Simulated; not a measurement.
## Electronic structure of BFH4OSi (SMILES BO[SiH2]F) in real space

```xyz
8

B    -0.6191    1.3095   -2.3719
F     0.9848    1.1521    0.9654
O    -0.7539    1.3622   -1.0261
Si   -0.2243    0.3804    0.2154
H    -0.0449    0.3737   -2.8879
H    -1.0891    2.2087   -3.0254
H    -1.3390    0.2209    1.1718
H     0.3013   -0.8944   -0.3268
```

Geometry: B3LYP-D3(BJ)/def2-SVP.

These are results of isolated molecule in a Gaussian basis; Kohn-Sham density functional theory, functional PBE0, not measurements.

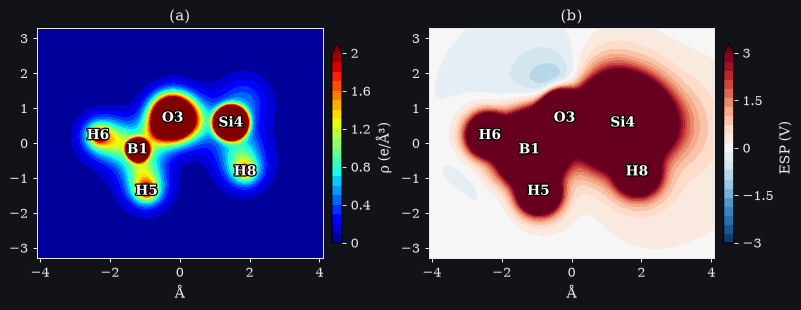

Figure 1. (a) total electron density; (b) molecular electrostatic potential on the plane of atoms O3, B1 and H6.

Question: Interpret the plot.

Answer:
- Atoms in the plane: B, O, Si and H.
- B–O (1.35 Å): ρ is about 2.1 e/Å³ halfway.
- Si–O (1.67 Å): ρ is about 1.1 e/Å³ halfway.
- B–H (1.21 Å): ρ at the midpoint is about 1.3 e/Å³.
- Si–H (1.48 Å): ρ is about 0.86 e/Å³ halfway.
- In this plane, outside the dense part of the molecule, the potential is most negative (−0.9 V) near O3.

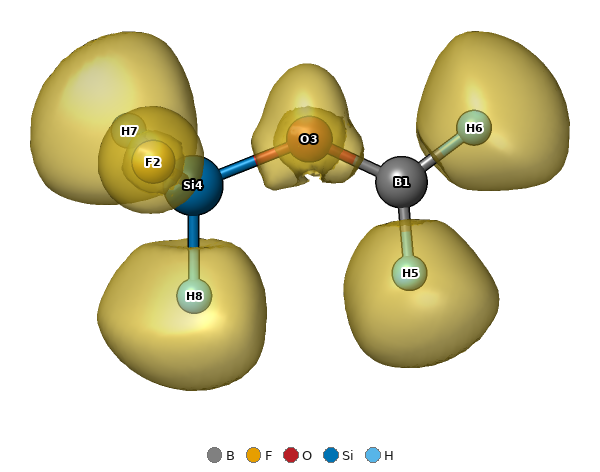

Figure 2. Isosurface of the ELF at 0.8 (yellow), seen across its widest extent. Only the valence region is drawn (cores and ρ < 0.01 e/Å³ removed).

Question: Where are the electrons localised?

Answer: At this value the surface marks out four regions around hydrogen nuclei, one region on O in which the atom's valence shell and bonds are merged and one region wrapped around F (its lone pairs, merged into a ring or cap). Along the contacts the grid gives the following. B–O (1.35 Å): the ELF peaks at about 0.90 between the atoms; a polar covalent bond. Si–F (1.62 Å): the ELF peaks at about 0.85 in the valence shell of F, 0.6 Å from its nucleus, and is about 0.55 at the midpoint.

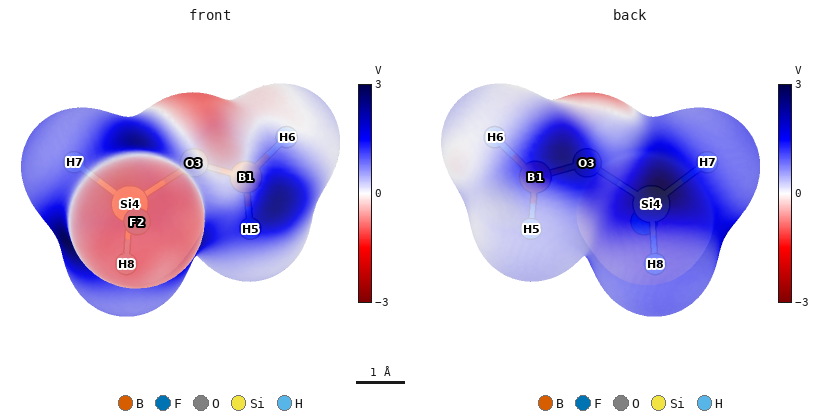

Figure 3. The electrostatic potential painted on the density surface at 0.004 e/bohr³, seen from the front and from behind; red is negative and blue positive.

Question: Which sites attract a positive test charge, and which a negative one?

Answer: A positive charge is drawn to the negative regions and a negative charge to the positive ones. The most negative region (about −0.9 V) lies over F2 and O3, the most positive (about +2.9 V) over Si4.

Question: What dipole moment does the calculation give?

Answer: Its dipole moment is 1.48 D.

Cost: the run behind this (8 atoms in its input) took 4.5 s (wall time) on 2 threads of Intel Xeon at 2.7 GHz. The command was `dft run input.yaml --threads 2 --pin off --max-ram 4350MiB --events-out events.jsonl --progress --plain --runs-dir runs`. The host was shared with other jobs. The program was a development build.
